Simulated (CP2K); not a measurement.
**HF/STO-3G run of C3H6F2 (SMILES FCCCF)**

Aim: the vertical singlet–triplet gap of C3H6F2 at HF/STO-3G, from 2 runs. 

The calculation is run with CP2K 2026.2.

4 further runs of the same task are left out: 2 that didn't finish, 2 set aside as unsound or not needed.

**1. Starting point**

C3H6F2 has 11 atoms, charge 0, and is taken as a singlet. SMILES: `FCCCF`. The coordinates come from a PBE0-D4/def2-TZVP relaxation. This is one conformer, not always the lowest.

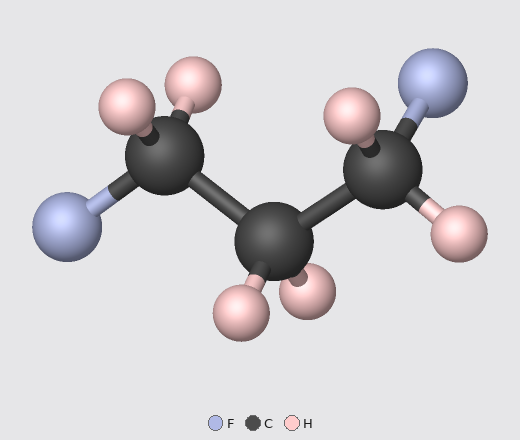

The structure, seen from a chosen angle (fluorine light blue, carbon dark grey, hydrogen pink).

**2. A single-point energy at HF/STO-3G**

Contents of job.inp:

```
&GLOBAL
  PROJECT_NAME job
  RUN_TYPE ENERGY
  PRINT_LEVEL MEDIUM
&END

&FORCE_EVAL
  METHOD Quickstep
  &DFT
    BASIS_SET_FILE_NAME ./sto_3g.basis
    POTENTIAL_FILE_NAME POTENTIAL
    ! Quickstep
    &QS
      METHOD GAPW
      EPS_DEFAULT 1.0E-10
    &END
    ! real-space grids
    &MGRID
      CUTOFF 280
      REL_CUTOFF 50
      NGRIDS 4
    &END
    ! no periodic images
    &POISSON
      PERIODIC NONE
      POISSON_SOLVER MULTIPOLE
    &END
    ! self-consistent field
    &SCF
      SCF_GUESS ATOMIC
      EPS_SCF 1.0E-07
      MAX_SCF 80
      ADDED_MOS 10
      &DIAGONALIZATION
        ALGORITHM STANDARD
      &END
      &MIXING
        METHOD DIRECT_P_MIXING
        ALPHA 0.4
      &END
    &END
    ! exchange and correlation
    &XC
      &XC_FUNCTIONAL NONE
      &END
      ! exact exchange
      &HF
        FRACTION 1
        &SCREENING
          EPS_SCHWARZ 1.0E-10
        &END
        &MEMORY
          MAX_MEMORY 1050
        &END
      &END
    &END
    &PRINT
      &MOMENTS
        PERIODIC F
        REFERENCE COM
        MAX_MOMENT 1
      &END
      &MO ON
        ENERGIES T
        OCCUPATION_NUMBERS T
        NDIGITS 6
        &EACH
          QS_SCF 0
        &END
        ADD_LAST NUMERIC
      &END
      &LOWDIN ON
      &END
      &HIRSHFELD OFF
      &END
    &END
  &END
  ! atoms, cell and kinds
  &SUBSYS
    ! box in angstrom
    &CELL
      ABC 10.9 10.6 9.9
      PERIODIC NONE
    &END
    &COORD
      UNIT bohr
      F     -3.7121780     2.7074106    -0.2023897
      C     -1.3517211     1.8910489     0.5680517
      C     -0.7086473    -0.5646502    -0.7328358
      C      1.8283100    -1.5839684     0.0655735
      F      3.7333429     0.0759670    -0.6258773
      H     -1.4069011     1.6540773     2.6240737
      H      0.0151178     3.3671140     0.1022342
      H     -0.7335917    -0.2915847    -2.7809210
      H     -2.1506973    -1.9770315    -0.2779787
      H      1.9392369    -1.8294439     2.1180050
      H      2.2174046    -3.3977276    -0.8426289
    &END
    &TOPOLOGY
      &CENTER_COORDINATES
      &END
    &END
    &KIND F
      BASIS_SET STO-3G
      POTENTIAL ALL
      LEBEDEV_GRID 194
      RADIAL_GRID 100
    &END
    &KIND C
      BASIS_SET STO-3G
      POTENTIAL ALL
      LEBEDEV_GRID 194
      RADIAL_GRID 100
    &END
    &KIND H
      BASIS_SET STO-3G
      POTENTIAL ALL
      LEBEDEV_GRID 194
      RADIAL_GRID 100
    &END
  &END
&END
```

Launch:

```bash
$ OMP_NUM_THREADS=1 cp2k.psmp -i job.inp > job.out 2>&1
```

The log of the run:

```text
CP2K| version string:                                       CP2K version 2026.2
[...]
 GLOBAL| Method name                                                        CP2K
[...]
 GLOBAL| Run type                                                         ENERGY
[...]
 DFT| Spin restricted Kohn-Sham (RKS) calculation                            RKS
 DFT| Multiplicity                                                             1
[...]
 DFT| Charge                                                                   0
[...]
 QS| Method:                                                                GAPW
[...]
 QS| Density cutoff [a.u.]:                                                140.0
[...]
 QS| Relative density cutoff [a.u.]:                                        25.0
[...]
                             - Atoms:                                         11
[...]
                             - Spherical basis functions:                     31
[...]
 Number of electrons:                                                         42
[...]
     1 P_Mix/Diag. 0.40E+00    0.6     1.19328029      -310.9664806583 -3.11E+02
[...]
    15 DIIS/Diag.  0.10E-06    0.2     0.00000009      -311.7776084964 -9.66E-13
  *** SCF run converged in    15 steps ***
[...]
  Overlap energy of the core charge distribution:               0.00000492701392
  Self energy of the core charge distribution:               -304.92786297996633
  Core Hamiltonian energy:                                    -24.90384816894436
  Hartree energy:                                              86.12212705006796
  Exchange-correlation energy:                                  0.00000000000000
  Hartree-Fock Exchange energy:                               -38.24124058596686
[...]
                     Mulliken Population Analysis
 #  Atom  Element  Kind  Atomic population                           Net charge
       1     F        1          9.158582                             -0.158582
       2     C        2          5.970629                              0.029371
       3     C        2          6.124612                             -0.124612
       4     C        2          5.971271                              0.028729
       5     F        1          9.160263                             -0.160263
       6     H        3          0.942606                              0.057394
       7     H        3          0.934633                              0.065367
       8     H        3          0.928319                              0.071681
       9     H        3          0.930699                              0.069301
      10     H        3          0.941076                              0.058924
      11     H        3          0.937310                              0.062690
 # Total charge                             42.000000                  0.000000
[...]
  Dipole moment [Debye]
    X=  0.1234993E+00 Y= -0.1159656E+01 Z=  0.5334862E+00  Total=      1.2824439
 ENERGY| Total FORCE_EVAL ( QS ) energy [hartree]           -311.777608496444032
[...]
```

Wall time 4.5 s (1 thread of Arm Neoverse V2, shared host); peak memory 0.57 GiB.

**3. The triplet, same level**

Contents of mol.inp:

```
&GLOBAL
   PROJECT mol
   RUN_TYPE ENERGY
   PRINT_LEVEL MEDIUM
&END GLOBAL
&FORCE_EVAL
   METHOD QS
   &DFT
      BASIS_SET_FILE_NAME ./sto_3g.basis
      POTENTIAL_FILE_NAME POTENTIAL
      MULTIPLICITY 3
      LSD T
      ! Quickstep
      &QS
         METHOD GAPW
         EPS_DEFAULT 1.0E-10
      &END QS
      ! plane-wave cutoff in Ry
      &MGRID
         CUTOFF 280
         REL_CUTOFF 50
         NGRIDS 4
      &END MGRID
      ! cluster boundary conditions
      &POISSON
         PERIODIC NONE
         POISSON_SOLVER MULTIPOLE
      &END POISSON
      &SCF
         SCF_GUESS ATOMIC
         EPS_SCF 1.0E-06
         MAX_SCF 50
         &OT
            MINIMIZER DIIS
            PRECONDITIONER FULL_ALL
         &END OT
         &OUTER_SCF
            EPS_SCF 1.0E-06
            MAX_SCF 5
         &END OUTER_SCF
      &END SCF
      ! functional
      &XC
         &XC_FUNCTIONAL NONE
         &END XC_FUNCTIONAL
         ! exact exchange
         &HF
            FRACTION 1
            &SCREENING
               EPS_SCHWARZ 1.0E-10
            &END SCREENING
            &MEMORY
               MAX_MEMORY 1050
            &END MEMORY
         &END HF
      &END XC
      ! extra output
      &PRINT
         &MOMENTS
            PERIODIC F
            REFERENCE COM
            MAX_MOMENT 1
         &END MOMENTS
         &MO_CUBES
            NLUMO 5
            NHOMO -1
            WRITE_CUBE F
         &END MO_CUBES
         &LOWDIN ON
         &END LOWDIN
         &HIRSHFELD OFF
         &END HIRSHFELD
      &END PRINT
   &END DFT
   ! structure
   &SUBSYS
      ! box in angstrom
      &CELL
         ABC 10.9 10.6 9.9
         PERIODIC NONE
      &END CELL
      &COORD
         F     -1.964400     1.432700    -0.107100
         C     -0.715300     1.000700     0.300600
         C     -0.375000    -0.298800    -0.387800
         C      0.967500    -0.838200     0.034700
         F      1.975600     0.040200    -0.331200
         H     -0.744500     0.875300     1.388600
         H      0.008000     1.781800     0.054100
         H     -0.388200    -0.154300    -1.471600
         H     -1.138100    -1.046200    -0.147100
         H      1.026200    -0.968100     1.120800
         H      1.173400    -1.798000    -0.445900
      &END COORD
      &TOPOLOGY
         &CENTER_COORDINATES
         &END CENTER_COORDINATES
      &END TOPOLOGY
      &KIND F
         BASIS_SET STO-3G
         POTENTIAL ALL
         LEBEDEV_GRID 194
         RADIAL_GRID 100
      &END KIND
      &KIND C
         BASIS_SET STO-3G
         POTENTIAL ALL
         LEBEDEV_GRID 194
         RADIAL_GRID 100
      &END KIND
      &KIND H
         BASIS_SET STO-3G
         POTENTIAL ALL
         LEBEDEV_GRID 194
         RADIAL_GRID 100
      &END KIND
   &END SUBSYS
&END FORCE_EVAL
```

Launch:

```bash
$ OMP_NUM_THREADS=1 cp2k.psmp -i mol.inp > mol.out 2>&1
```

The log of the run, shortened:

```text
CP2K| version string:                                       CP2K version 2026.2
[...]
 GLOBAL| Method name                                                        CP2K
[...]
 GLOBAL| Run type                                                         ENERGY
[...]
 DFT| Spin unrestricted (spin-polarized) Kohn-Sham calculation               UKS
 DFT| Multiplicity                                                             3
[...]
 DFT| Charge                                                                   0
[...]
 QS| Method:                                                                GAPW
[...]
 QS| Density cutoff [a.u.]:                                                140.0
[...]
 QS| Relative density cutoff [a.u.]:                                        25.0
[...]
                             - Atoms:                                         11
[...]
                             - Spherical basis functions:                     31
[...]
 Number of electrons:                                                         22
[...]
     1 OT DIIS     0.15E+00    0.6     0.22664815      -297.0095330379 -2.97E+02
[...]
    36 OT DIIS     0.15E+00    0.4     0.00000062      -311.4032323057 -1.84E-09
  *** SCF run converged in    36 steps ***
[...]
  Overlap energy of the core charge distribution:               0.00000492701387
  Self energy of the core charge distribution:               -304.92786297996633
  Core Hamiltonian energy:                                    -24.53039339245099
  Hartree energy:                                              86.19674777941967
  Exchange-correlation energy:                                  0.00000000000000
  Hartree-Fock Exchange energy:                               -38.28081169854322
[...]
                     Mulliken Population Analysis
 #  Atom  Element  Kind  Atomic population (alpha,beta) Net charge  Spin moment
       1     F        1         4.581152     4.583947    -0.165099    -0.002795
       2     C        2         2.996632     2.977878     0.025490     0.018754
       3     C        2         3.000105     3.123921    -0.124025    -0.123816
       4     C        2         3.557332     2.633291    -0.190622     0.924041
[...]
  Dipole moment [Debye]
    X=  0.2463129E+01 Y=  0.1411651E+00 Z=  0.1679088E-01  Total=      2.4672275
[...]
 HOMO - LUMO gap [eV] :   16.290685
 ENERGY| Total FORCE_EVAL ( QS ) energy [hartree]           -311.403232305712720
[...]
```

It took 33 s on 1 thread of Arm Neoverse V2, shared host; peak memory 0.6 GiB.

**4. Outcome**

At HF/STO-3G:

| quantity | value |
| --- | --- |
| singlet: total energy | -311.77761 Eh |
| singlet: dipole moment | 1.28 D |
| singlet: HOMO energy | -10.67 eV |
| singlet: LUMO energy | 14.62 eV |
| singlet: HOMO–LUMO gap | 25.29 eV |
| triplet: total energy | -311.40323 Eh |
| triplet: dipole moment | 2.47 D |
| triplet: HOMO energy (highest over α and β) | -0.50 eV |
| triplet: LUMO energy (lowest over α and β) | 6.08 eV |
| triplet: ⟨S²⟩ | 2.008 |
| vertical energy of the triplet above the singlet | 10.187 eV |

At this shape the triplet lies 10.19 eV (235 kcal/mol) above the singlet. In a minimal basis such a difference can be off by several eV, whatever the method.
